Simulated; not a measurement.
## Gap series from Pt(110) / 4.0 Å vacuum / Pt(110)

Wanted: the decay constant and apparent barrier from a series of gaps about Pt(110) / 4.0 Å vacuum / Pt(110).

Program: an electronic-structure code. Level of theory: plane-wave DFT, PBE, PAW files; density and current solved under bias between two reservoirs (Landauer), atoms on ideal sites; PAW set soft_1. Results are calculated unless marked as measured.

**1. Set-up**

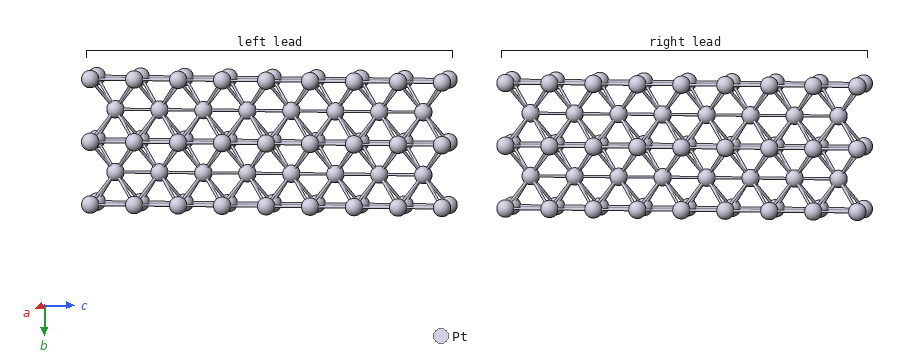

Start, viewed from the side, with the c axis across the page; platinum light grey. 1×2×1 cells are drawn. Some periodic images of atoms are drawn too.

The cell holds 34 atoms: 34 Pt. Cell: a = 2.773 Å, b = 3.922 Å, c = 62.370 Å, α = 90.0°, β = 90.0°, γ = 90.0°. It derives from Pt. Regions: left lead, 17 atoms (17 Pt); right lead, 17 atoms (17 Pt). Vacuum lies along c.

**2. The sweep at 4.0 Å**

The density is solved on a 7×5 mesh with one point along the slab's normal, since vacuum closes the cell; the transmission takes a finer 16×12 mesh, because tunnelling weighs small parts of the zone. The current is taken at 300 K, and the energy step of 0.036 eV resolves that Fermi function; the density is filled with the wider smearing of 0.1 eV, which the coarser mesh needs. The outer part of each lead acts as a reservoir.

 

The input, input.yaml:

```yaml
crystal:
  lattice:
    - [2.7731313745, 0.0, 0.0]
    - [0.0, 3.9218, 0.0]
    - [0.0, 0.0, 62.3701019913]
  atoms:
    - { symbol: Pt, position: [0.0, 0.0, 0.112233262] }
    - { symbol: Pt, position: [0.5, 0.5, 0.1344645178] }
    - { symbol: Pt, position: [0.0, 0.0, 0.1566957735] }
    - { symbol: Pt, position: [0.5, 0.5, 0.1789270292] }
    - { symbol: Pt, position: [0.0, 0.0, 0.201158285] }
    - { symbol: Pt, position: [0.5, 0.5, 0.2233895407] }
    - { symbol: Pt, position: [0.0, 0.0, 0.2456207964] }
    - { symbol: Pt, position: [0.5, 0.5, 0.2678520521] }
    - { symbol: Pt, position: [0.0, 0.0, 0.2900833079] }
    - { symbol: Pt, position: [0.5, 0.5, 0.3123145636] }
    - { symbol: Pt, position: [0.0, 0.0, 0.3345458193] }
    - { symbol: Pt, position: [0.5, 0.5, 0.3567770751] }
    - { symbol: Pt, position: [0.0, 0.0, 0.3790083308] }
    - { symbol: Pt, position: [0.5, 0.5, 0.4012395865] }
    - { symbol: Pt, position: [0.0, 0.0, 0.4234708422] }
    - { symbol: Pt, position: [0.5, 0.5, 0.445702098] }
    - { symbol: Pt, position: [0.0, 0.0, 0.4679333537] }
    - { symbol: Pt, position: [0.0, 0.0, 0.5320666463] }
    - { symbol: Pt, position: [0.5, 0.5, 0.554297902] }
    - { symbol: Pt, position: [0.0, 0.0, 0.5765291578] }
    - { symbol: Pt, position: [0.5, 0.5, 0.5987604135] }
    - { symbol: Pt, position: [0.0, 0.0, 0.6209916692] }
    - { symbol: Pt, position: [0.5, 0.5, 0.6432229249] }
    - { symbol: Pt, position: [0.0, 0.0, 0.6654541807] }
    - { symbol: Pt, position: [0.5, 0.5, 0.6876854364] }
    - { symbol: Pt, position: [0.0, 0.0, 0.7099166921] }
    - { symbol: Pt, position: [0.5, 0.5, 0.7321479479] }
    - { symbol: Pt, position: [0.0, 0.0, 0.7543792036] }
    - { symbol: Pt, position: [0.5, 0.5, 0.7766104593] }
    - { symbol: Pt, position: [0.0, 0.0, 0.798841715] }
    - { symbol: Pt, position: [0.5, 0.5, 0.8210729708] }
    - { symbol: Pt, position: [0.0, 0.0, 0.8433042265] }
    - { symbol: Pt, position: [0.5, 0.5, 0.8655354822] }
    - { symbol: Pt, position: [0.0, 0.0, 0.887766738] }
kpoints:
  mp_grid: { grid: [7, 5, 1] }
hamiltonian:
  xc: pbe
  pseudopotentials: { kind: paw, paw: { folder: soft_1 } }
scf:
  occupations: { method: fermi_dirac, width: 0.1 }
  max_iter: 80
output:
  current_voltage:
    leads: [[7, 9], [24, 26]]
    bias: [0.4, 0.8]
    kmesh: [16, 12]
    de: 0.036
    electrode_ends: [16, 17]
  write_potential: true
  write_density: true
  volumetric_format: npy
  elf: true
```

On the command line:

```sh
> dft run input.yaml --threads 4 --pin off --max-ram 15360MiB --backend cpu --events-out ev --progress --plain --runs-dir out
```

Numbers of over 12 decimals in the logs are rounded to 6 here.

The log of the run:

```text
Engine: dft, aarch64-unknown-linux-gnu
Pseudopotentials: kind: paw
Pseudopotential: Pt, paw, valence charge 18, recommended cutoff 420 eV (normal), soft_1/Pt.paw
Functional definition: PBE
  parameter kappa = 0.804
  parameter beta = 0.066725
  exchange = pbe_x(kappa = kappa, mu = beta*pi^2/3)
  correlation = pbe_c(beta = beta)
Crystal: 34 atoms, lattice volume = 678.316 Å³
Basis set: ecut = 420 eV, 13253 PW (Γ)
Bands: 368, of which v1, the nominal top of the filled ones, is band 306 counted from 1 (305 counted from 0)
Symmetry: 8 space group operations
Space group: Pmmm (ITA 47), of the structure as read, at distance tolerance 8.8e-5 Å
k-points: 12 of 35
Non-local potential: Pt, projectors of the file, l = 0: 3, l = 1: 2, l = 2: 2, l = 3: 1
PAW form: soft (Blöchl's): semilocal exchange-correlation on the pseudo side does not see the compensation charge
PAW one-centre angular grid: Pt, 590 points (default); XC on 64 Gauss nodes
Initial density: superposition of atomic densities (neutral atoms: chi_scale 0, normalization atom)
Initial wavefunctions: pseudopotential atomic-orbital guess
Functional: x = pbe(κ = 0.804, μ = 0.219515), c = pbe(β = 0.066725)
SCF iter   1: F=—  HF=-425846.921646 eV  |F-HF|=—  |Δ(HF+E_count)|=         —  Δρ=7.70e-2  dr2=9.17e1  ethr=3.10e-3  ⟨swp⟩=6.2  Hψ=16388  notcnv=0  defer=172
preconditioner: auto → LDOS  [metal: Δε(μ)=0.002 eV  Ē_g=8.067 eV  σ=0.100 eV  W_gap=0.00  n_scr=196 (ndim 8)  ℏωp=26.3 eV  f_vac=0.215  D(μ)=58.23/eV (n_scr^D=688)  β→1.0]
SCF iter   2: F=—  HF=-425844.767981 eV  |F-HF|=—  |Δ(HF+E_count)|=    2.15e0  Δρ=6.45e-2  dr2=2.84e1  ethr=3.10e-3  ⟨swp⟩=3.0  Hψ=11006  notcnv=0  defer=368
SCF iter   3: F=—  HF=-425835.774007 eV  |F-HF|=—  |Δ(HF+E_count)|=    8.99e0  Δρ=1.28e-2  dr2=3.15e0  ethr=3.10e-3  ⟨swp⟩=2.0  Hψ=8223  notcnv=0  defer=404
SCF iter   4: F=—  HF=-425835.432512 eV  |F-HF|=—  |Δ(HF+E_count)|=   3.41e-1  Δρ=2.69e-3  dr2=2.63e-1  ethr=5.15e-4  ⟨swp⟩=2.2  Hψ=6978  notcnv=0  defer=404
SCF iter   5: F=—  HF=-425835.413426 eV  |F-HF|=—  |Δ(HF+E_count)|=   1.91e-2  Δρ=1.55e-3  dr2=5.90e-2  ethr=4.30e-5  ⟨swp⟩=2.1  Hψ=6033  notcnv=0  defer=404
SCF iter   6: F=—  HF=-425835.411992 eV  |F-HF|=—  |Δ(HF+E_count)|=   1.43e-3  Δρ=6.97e-4  dr2=1.59e-2  ethr=9.65e-6  ⟨swp⟩=2.0  Hψ=5764  notcnv=0  defer=404
SCF iter   7: F=—  HF=-425835.410783 eV  |F-HF|=—  |Δ(HF+E_count)|=   1.21e-3  Δρ=3.29e-4  dr2=2.27e-3  ethr=2.59e-6  ⟨swp⟩=2.0  Hψ=5696  notcnv=0  defer=404
SCF iter   8: F=—  HF=-425835.410625 eV  |F-HF|=—  |Δ(HF+E_count)|=   1.58e-4  Δρ=9.67e-5  dr2=2.33e-4  ethr=3.71e-7  ⟨swp⟩=2.0  Hψ=6011  notcnv=0  defer=404
SCF iter   9: F=—  HF=-425835.410664 eV  |F-HF|=—  |Δ(HF+E_count)|=   3.88e-5  Δρ=4.89e-5  dr2=6.36e-5  ethr=3.81e-8  ⟨swp⟩=1.6  Hψ=5037  notcnv=0  defer=404
SCF iter  10: F=—  HF=-425835.409866 eV  |F-HF|=—  |Δ(HF+E_count)|=   7.98e-4  Δρ=1.69e-5  dr2=6.59e-6  ethr=1.04e-8  ⟨swp⟩=1.4  Hψ=4718  notcnv=0  defer=404
SCF iter  11: F=—  HF=-425835.409866 eV  |F-HF|=—  |Δ(HF+E_count)|=   5.83e-8  Δρ=5.11e-6  dr2=4.79e-7  ethr=1.08e-9  ⟨swp⟩=2.0  Hψ=5325  notcnv=0  defer=404
SCF iter  12: F=—  HF=-425835.409866 eV  |F-HF|=—  |Δ(HF+E_count)|=   3.15e-8  Δρ=1.95e-6  dr2=1.48e-7  ethr=1.63e-11  ⟨swp⟩=12.8  Hψ=18616  notcnv=0
SCF iter  13: F=-425835.409866 eV  HF=-425835.409866 eV  |F-HF|=2.26e-8  |Δ(HF+E_count)|=  4.07e-10  Δρ=1.15e-6  dr2=2.55e-8  ethr=1.63e-11  ⟨swp⟩=3.8  Hψ=9599  notcnv=0
SCF 1 converged in 13 iterations: F = -425835.409866 eV  dr2 = 2.55e-8
  greatest PAW one-centre occupation: 1.000 electrons in one spin orbital (limit 2), on the Pt atom at site 26 (counted from 0), in its partial waves of l = 0
bias +0 V, iteration  1: dr2 3.94e-1 eV, mean Fermi level 16.3635 eV
bias +0 V, iteration  2: dr2 8.89e-3 eV, mean Fermi level 16.3616 eV
bias +0 V, iteration  3: dr2 4.61e-3 eV, mean Fermi level 16.3644 eV
bias +0 V, iteration  4: dr2 4.76e-4 eV, mean Fermi level 16.3643 eV
bias +0 V, iteration  5: dr2 1.11e-4 eV, mean Fermi level 16.3650 eV
bias +0 V, iteration  6: dr2 1.32e-5 eV, mean Fermi level 16.3648 eV
bias +0 V, iteration  7: dr2 3.73e-6 eV, mean Fermi level 16.3649 eV
bias +0 V, iteration  8: dr2 4.34e-7 eV, mean Fermi level 16.3648 eV
bias +0 V, iteration  9: dr2 6.10e-8 eV, mean Fermi level 16.3648 eV
bias +0.4 V, iteration  1: dr2 1.56e3 eV, mean Fermi level 16.3881 eV
bias +0.4 V, iteration  2: dr2 2.87e2 eV, mean Fermi level 16.3707 eV
bias +0.4 V, iteration  3: dr2 1.72e0 eV, mean Fermi level 16.3640 eV
bias +0.4 V, iteration  4: dr2 1.15e-1 eV, mean Fermi level 16.3658 eV
bias +0.4 V, iteration  5: dr2 4.18e-3 eV, mean Fermi level 16.3657 eV
bias +0.4 V, iteration  6: dr2 1.25e-3 eV, mean Fermi level 16.3656 eV
bias +0.4 V, iteration  7: dr2 3.58e-4 eV, mean Fermi level 16.3653 eV
bias +0.4 V, iteration  8: dr2 1.58e-5 eV, mean Fermi level 16.3655 eV
bias +0.4 V, iteration  9: dr2 2.47e-6 eV, mean Fermi level 16.3654 eV
bias +0.4 V, iteration 10: dr2 7.00e-7 eV, mean Fermi level 16.3654 eV
bias +0.4 V, iteration 11: dr2 1.61e-7 eV, mean Fermi level 16.3654 eV
bias +0.4 V, iteration 12: dr2 3.04e-8 eV, mean Fermi level 16.3654 eV
bias +0.8 V, iteration  1: dr2 2.14e0 eV, mean Fermi level 16.3682 eV
bias +0.8 V, iteration  2: dr2 3.24e-1 eV, mean Fermi level 16.3670 eV
bias +0.8 V, iteration  3: dr2 8.59e-2 eV, mean Fermi level 16.3676 eV
bias +0.8 V, iteration  4: dr2 9.43e-3 eV, mean Fermi level 16.3679 eV
bias +0.8 V, iteration  5: dr2 1.86e-3 eV, mean Fermi level 16.3677 eV
bias +0.8 V, iteration  6: dr2 2.75e-4 eV, mean Fermi level 16.3679 eV
bias +0.8 V, iteration  7: dr2 3.71e-5 eV, mean Fermi level 16.3679 eV
bias +0.8 V, iteration  8: dr2 6.34e-6 eV, mean Fermi level 16.3679 eV
bias +0.8 V, iteration  9: dr2 2.58e-6 eV, mean Fermi level 16.3679 eV
bias +0.8 V, iteration 10: dr2 1.20e-7 eV, mean Fermi level 16.3679 eV
bias +0.8 V, iteration 11: dr2 2.28e-8 eV, mean Fermi level 16.3679 eV
transmission: 262 of 2583 steps passed
transmission: 520 of 2583 steps passed
[...]
transmission: 2646 of 2646 steps passed
WARN: The output density's exchange-correlation potential varies sharply where the density is thin. Do not read a vacuum level from v_tot or v_xc, or from such a field of the output density. On a cell that repeats whose density bears no net charge and no dipole along the vacuum's axis use v_es (v_loc + v_h of the components); under efield.dipole_correction with no amplitude use v_es + v_field, which holds any externa [...]
SCF converged after 13 iterations
Free energy (F): -425835.409866 eV
Harris-Foulkes:  -425835.409866 eV  (|F-HF|=2.26e-8)
Internal energy: -425833.459324 eV  (E = F + TS)
E sigma→0 (E₀):  -425834.434595 eV
Entropy (-TS):   -1.950542 eV (-57.369 meV/atom)
Fermi energy:    16.357950 eV
--- Per-component energies (eV) ---
  E_band       = -8601.317691
  E_kinetic    = 20299.171154
  E_local      = -1157639.467230  (includes V_loc(G=0)·N_el)
  E_nonlocal   = 6933.048470
  E_hartree    = 570912.742661
  E_xc         = -7896.333097
  E_vxc        = -9222.918531  (∫ρ·V_xc dr)
  E_paw        = -322452.178431  (= ΣΔE_a)
  E_vpaw       = -10796.642425  (= ΣTr[D̂ρ^β])
  E_aug_tail   = 0.038902  (compensation charges beyond the density's cutoff)
  E_ewald      = 464009.518247
  E_smearing   = -1.950542  (= −TS)
  E_closure    = 0.000000  (closes the sum)
  Σ components = -425835.409866   (vs F -425835.409866, Δ=0.00e0)
--- Band table (eV; the first three rows and the last of 12) ---
  k-point 0: bands = [... 302 lower, 15.9644, 16.2010, 16.2073, 16.2097, 16.2100, 16.2372, 16.3192, 16.3218, ... 58 higher]
  k-point 1: bands = [... 302 lower, 15.9867, 16.1257, 16.1295, 16.1301, 16.1479, 16.1531, 16.3496, 16.3503, ... 58 higher]
  k-point 2: bands = [... 302 lower, 15.9099, 15.9307, 16.0578, 16.0585, 16.0669, 16.0712, 16.0988, 16.1636, ... 58 higher]
  k-point 11: bands = [... 302 lower, 16.4122, 16.4855, 16.5762, 16.5764, 16.5897, 16.6228, 16.8382, 16.8684, ... 58 higher]
--- Current–voltage curve ---
  leads      : [7, 9] from 7.00 to 29.19 and [24, 26] from 33.19 to 55.37 Å, reservoirs outside 21.12 and 41.25
  electrodes : end at 29.19 and 33.19 Å
  density    : 383 bands, filled at a thermal energy of 1.000e-1 eV; current at 300 K
  bias (V)   current (A)   every other point   every other energy   edges, levels   drop (V)   electrons moved   misfit (meV)   iterations
        +0      0.0000e0            0.0000e0             0.0000e0        0.0000e0     +0.000            0.00e0           62.8   9
      +0.4     1.3943e-5           1.3613e-5            1.3917e-5       3.4036e-7     +0.357           7.88e-3           64.7   12
      +0.8     2.3612e-5           2.3416e-5            2.3602e-5       4.5227e-7     +0.740           1.68e-2           65.1   11
  At 0 V the conductance is 4.8863e-5 S, 4.4929e14 S/m².
```

Wall time 38 min (4 threads of Arm Neoverse V2, shared host); peak memory 8 GiB.

Numbers from this step:

* free energy: -425835.4099 eV
* energy at zero smearing: -425834.4346 eV
* Fermi energy: 16.36 eV
* conductance at 0 V: 4.49e14 S/m²
* conductance at zero bias: 0.6306 G₀
* current at 0.4 V: 1.39e-5 A
* voltage drop at 0.4 V: 0.3574 V
* current at 0.8 V: 2.36e-5 A
* voltage drop at 0.8 V: 0.7397 V
* cell area: 10.88 Å²
* I/V at the lowest positive bias, per cell: 0.4499 G₀

Cell area 10.876 Å². Current through one cell, I against bias:

| bias (V) | current through one cell, I (μA) |
| --- | --- |
| 0.000 | 0 |
| 0.400 | 13.9 |
| 0.800 | 23.6 |

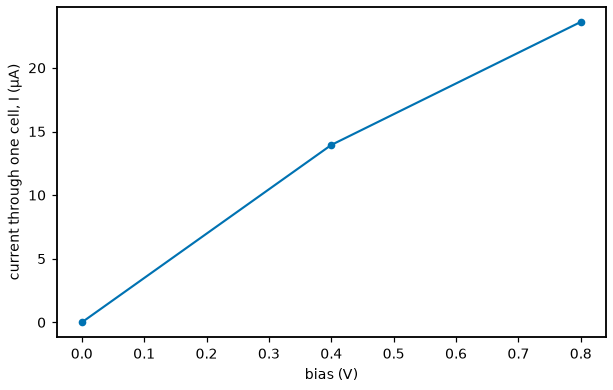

Current through one cell, I, plotted against bias.

Curves for up to five of the biases; the window between the two Fermi levels is ±V/2. The transmission per spin, zone mean by energy, zero at the mean Fermi level; read off at these points:

| energy (eV) | 0 V | 0.4 V | 0.8 V |
| --- | --- | --- | --- |
| -0.60 | - | - | 0.453 |
| -0.58 | - | - | 0.465 |
| -0.50 | - | - | 0.451 |
| -0.40 | - | 0.598 | 0.448 |
| -0.30 | - | 0.561 | 0.396 |
| -0.25 | 0.736 | 0.552 | 0.395 |
| -0.20 | 0.720 | 0.571 | 0.383 |
| -0.10 | 0.708 | 0.485 | 0.381 |
| 0.00 | 0.657 | 0.434 | 0.375 |
| 0.10 | 0.485 | 0.408 | 0.373 |
| 0.20 | 0.433 | 0.328 | 0.380 |
| 0.30 | - | 0.299 | 0.361 |
| 0.40 | - | 0.293 | 0.324 |
| 0.50 | - | - | 0.308 |
| 0.60 | - | - | 0.304 |

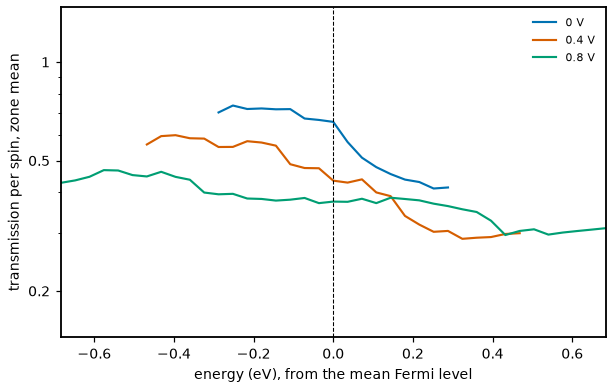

Transmission per spin, zone mean against energy.

The open channels of the leads at 0 V, zone mean by energy, zero at the Fermi level:

| energy (eV) | channels left | channels right |
| --- | --- | --- |
| -0.288 | 3.29 | 3.29 |
| -0.252 | 3.27 | 3.27 |
| -0.216 | 3.38 | 3.38 |
| -0.180 | 3.36 | 3.36 |
| -0.144 | 3.41 | 3.41 |
| -0.108 | 3.14 | 3.14 |
| -0.072 | 3.12 | 3.12 |
| -0.036 | 3.02 | 3.02 |
| 0.000 | 3.04 | 3.04 |
| 0.036 | 2.80 | 2.80 |
| 0.072 | 2.57 | 2.57 |
| 0.108 | 2.34 | 2.34 |
| 0.144 | 2.18 | 2.18 |
| 0.180 | 1.98 | 1.98 |
| 0.216 | 1.95 | 1.95 |
| 0.252 | 1.94 | 1.94 |
| 0.288 | 1.84 | 1.84 |

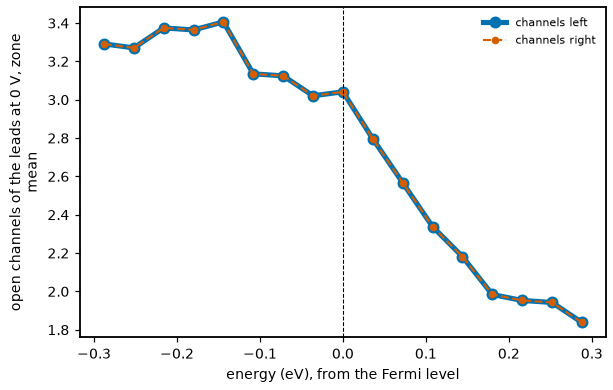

Open channels of the leads at 0 V, zone mean against energy.

The Hartree potential energy less that at 0 V, planar mean by z:

| z (Å) | 0.4 V (eV) | 0.8 V (eV) |
| --- | --- | --- |
| 5 | 0.175 | 0.352 |
| 10 | 0.200 | 0.402 |
| 15 | 0.194 | 0.391 |
| 20 | 0.178 | 0.371 |
| 25 | 0.176 | 0.369 |
| 30 | 0.130 | 0.258 |
| 35 | -0.174 | -0.361 |
| 40 | -0.181 | -0.372 |
| 45 | -0.186 | -0.376 |
| 50 | -0.197 | -0.392 |
| 55 | -0.199 | -0.396 |
| 60 | -0.0829 | -0.166 |

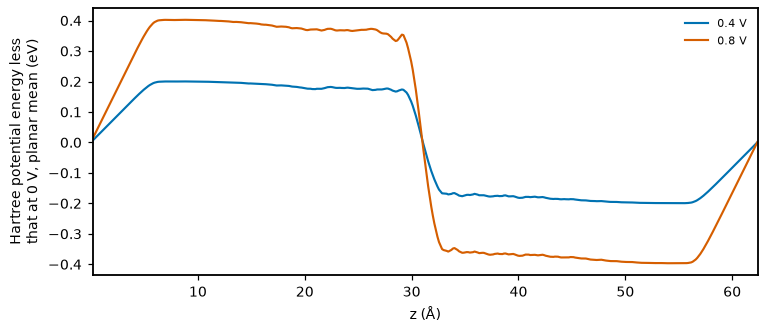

Hartree potential energy less that at 0 V, planar mean, plotted against z.

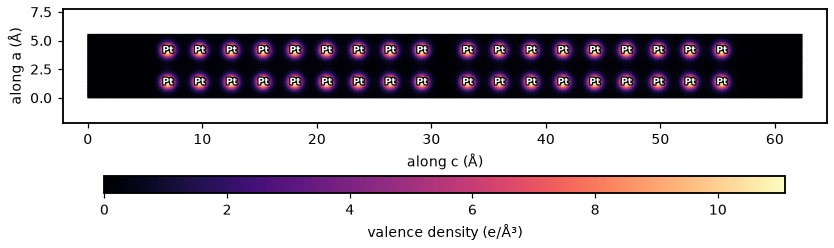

Valence density in the ca plane at fractional y = 0.000, with atoms of Pt within 0.2 Å of it. It is the smooth field of the valence electrons, not physical close to the nuclei. The map starts off the cell's origin, so that atoms lie inside it.

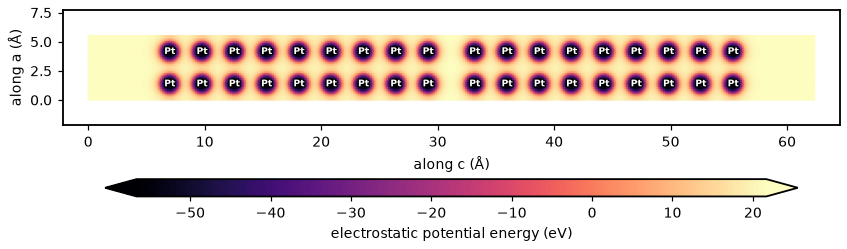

Electrostatic potential energy in the ca plane at fractional y = 0.000, with atoms of Pt within 0.2 Å of it. With pseudopotentials it is smooth inside the atoms' cores, unlike the true potential. The map starts off the cell's origin, so that atoms lie inside it.

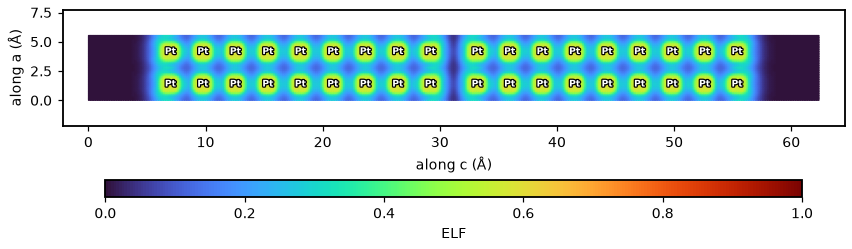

ELF in the ca plane at fractional y = 0.000, with atoms of Pt within 0.2 Å of it. It is the smooth field of the valence electrons, not physical close to the nuclei. The map starts off the cell's origin, so that atoms lie inside it.

I/V at 0.4 V is 0.4499 G0 per cell. The conductance at 0 V is 1.4 times that: the 0 V transmission averaged over ±0.2 eV is 0.60; the step from there to 0.45 is the change of the transmission under bias.

By hand: at 0.8 V the transmission averages 0.381 per spin between −V/2 and V/2, so I ≈ G0 T V = 7.748×10⁻⁵ S × 0.381 × 0.8 V = 2.4e-5 A, against 2.4e-5 A from the program's sum.

(Part 1 of 2 ends here.)

[Logs are printed without paths, hosts, clocks, repeated set-up lines and the standing remarks that a program may print on its own settings, such as how far it seeks lower states.]

[Hosts, paths, dates, database ids (printed as entryN), source tags and the programs' standing remarks are cut or masked in the printed files.]
